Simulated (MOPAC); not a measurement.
## Saddle-point search of MoHO₄ (charge −1)

System: MoHO₄, charge −1.
Method: PM6-DH2, closed shell, dispersion DH2 (MOPAC 23.2.5).

The run did not end well. The geometry was optimised with PM6-DH2.

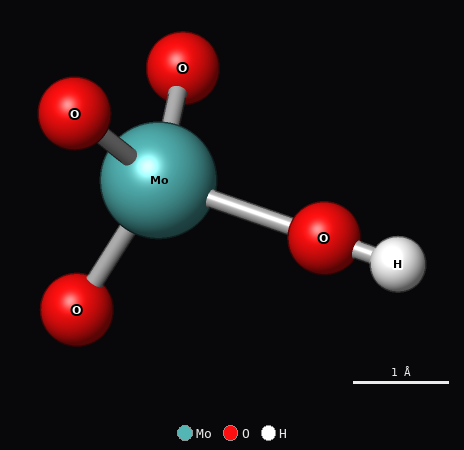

Fig. 1: The starting structure (ball-and-stick view, seen at a tilt). Sticks mark near contacts. Bond lengths as drawn: H–O 0.87 Å and Mo–O 1.73 to 1.97 Å.

The input (run.mop):
```
TS CYCLES=150 CHARGE=-1 GNORM=0.1 PM6-DH2 THREADS=1 AUX(PRECISION=6)
ts of HMoO4

Mo     0.000000 1     0.000000 1     0.000000 1
O      1.732810 1     0.000000 1     0.000000 1
O     -0.595360 1     1.627600 1     0.000000 1
O     -0.594890 1    -0.856540 1     1.383980 1
O     -0.635700 1    -0.908030 1    -1.623860 1
H     -0.921570 1    -1.309330 1    -2.346720 1
```

Run as:
```bash
mopac run.mop
```

Output:
```
MOPAC v23.2.5
PM6-DH2 CALCULATION RESULTS

 *  PM6-DH2    - CORRECT DISPERSION AND HYDROGEN BOND TERMS USING PM6-DH2
 *
 *
 *
 *                 CHARGE ON SYSTEM = -1
 *
 *
 *
 *  TS         - USE EF ROUTINE FOR TS SEARCH
 *  THREADS=1  - MULTI-THREADING NOT USED
 *  CYCLES=    - DO A MAXIMUM OF 150 STEPS
 *  GNORM      - EXIT WHEN GRADIENT NORM DROPS BELOW 0.100
 *  AUX        - OUTPUT AUXILIARY INFORMATION
TS CYCLES=150 CHARGE=-1 GNORM=0.1 PM6-DH2 THREADS=1 AUX(PRECISION=6)
 ts of HMoO4

   ATOM   CHEMICAL          X               Y               Z
  NUMBER   SYMBOL      (ANGSTROMS)     (ANGSTROMS)     (ANGSTROMS)

     1      Mo          0.00000000  *   0.00000000  *   0.00000000  *
     2       O          1.73281000  *   0.00000000  *   0.00000000  *
     3       O         -0.59536000  *   1.62760000  *   0.00000000  *
     4       O         -0.59489000  *  -0.85654000  *   1.38398000  *
     5       O         -0.63570000  *  -0.90803000  *  -1.62386000  *
     6       H         -0.92157000  *  -1.30933000  *  -2.34672000  *

          CARTESIAN COORDINATES

    NO.       ATOM           X           Y           Z

     1        Mo          0.0000      0.0000      0.0000
     2         O          1.7328      0.0000      0.0000
     3         O         -0.5954      1.6276      0.0000
     4         O         -0.5949     -0.8565      1.3840
     5         O         -0.6357     -0.9080     -1.6239
     6         H         -0.9216     -1.3093     -2.3467

           Empirical Formula: H O4 Mo  =     6 atoms

      MOLECULAR POINT GROUP   :   C3v

      RHF CALCULATION, NO. OF DOUBLY OCCUPIED LEVELS = 16

          Transition state refinement using EF

          *********************************************
          *                                           *
          *                 WARNING                   *
          *                                           *
          *********************************************

          Dispersion parameters missing for Molybdenum

          *********************************************
          *                                           *
          *              END OF WARNING               *
          *                                           *
          *********************************************

          HESSIAN CALCULATED NUMERICALLY

 CYCLE:     1 TIME:   0.027 TIME LEFT:  2.00D  GRAD.:     0.864 HEAT: -228.9797

          Too many variables. By definition, at least one force constant is exactly zero
          and the lowest force constant is not negative.
          Number of variables =    18
          Number of atoms     =     6
          (If coordinates are Cartesian, convert to internal coordinates and re-run.)

 *                                                                                *
 *     Error and normal termination messages reported in this calculation         *
 *                                                                                *
 * Too many variables. By definition, at least one force constant is exactly zero *
 * JOB ENDED NORMALLY                                                             *
 *                                                                                *

 TOTAL JOB TIME:             0.04 SECONDS

 == MOPAC DONE ==
```

Outcome:

```csv
quantity,value
outcome,not converged
basis functions,26
hardware,"1 thread of AMD EPYC (Zen 4), 64 GiB of memory available, shared host"
peak memory,0.11 GiB
```

Diagnosis:

The run did not converge. Its last values are not results. Notes on the run: Too many variables. By definition, at least one force constant is exactly zero.
